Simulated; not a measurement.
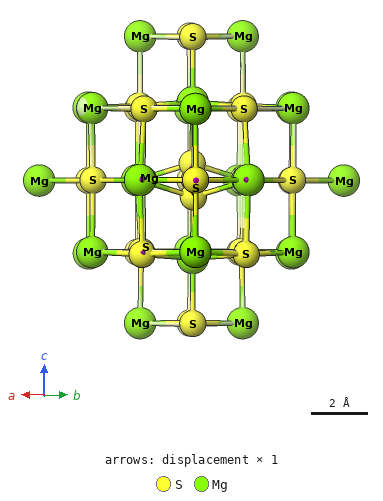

A relaxation of a defect cell of composition S$_{33}$Mg$_{32}$ (cell charge −2). The starting structure is drawn faded, the final one solid; purple arrows show the displacements, at their true length.

A ball-and-stick model of the atoms within 5.8 Å of the atom that moves most (axes of the cell of the calculation (origin shifted)), seen from a free direction.

Theory: DFT, PBEsol, PAW, plane waves. Settings: plane-wave cutoff 420 eV; k-point mesh 1 × 1 × 1; mesh shifted by (0.25, 0.25, 0.25); no spin polarisation; atoms relaxed in a fixed cell; force threshold 0.03 eV/Å; at most 80 steps.

**Which element moves most?**

Sulfur: up to 0.71 Å, against 0.25 Å for magnesium.

**Describe the change and its energy.**

The largest move is that of an S atom, 0.71 Å along [1 1 2]. Largest moves by element: S 0.71 Å, Mg 0.25 Å. The lattice vectors keep their values. Among the contacts that change: Mg–S 2.833 → 3.505 Å, Mg–S 2.853 → 3.508 Å, S–S 2.470 → 3.088 Å, S–S 2.501 → 3.088 Å. Among the angles between lasting bonds that change: S–S–Mg 66.3° → 107.0°, Mg–S–Mg 142.0° → 111.4°, Mg–S–Mg 139.0° → 111.5°. The energy falls by 5.202 eV per cell of the calculation in 7 geometry steps. Largest force component: 6.6 eV/Å at the start, 0.03 eV/Å at the end. The run took 5.9 s on 1 × NVIDIA GB200 with 8 threads of Arm Neoverse-V2, peak memory 1.8 GiB.

Limits of the set-up: the cell is charged, on a uniform background, and energies carry no finite-size correction.
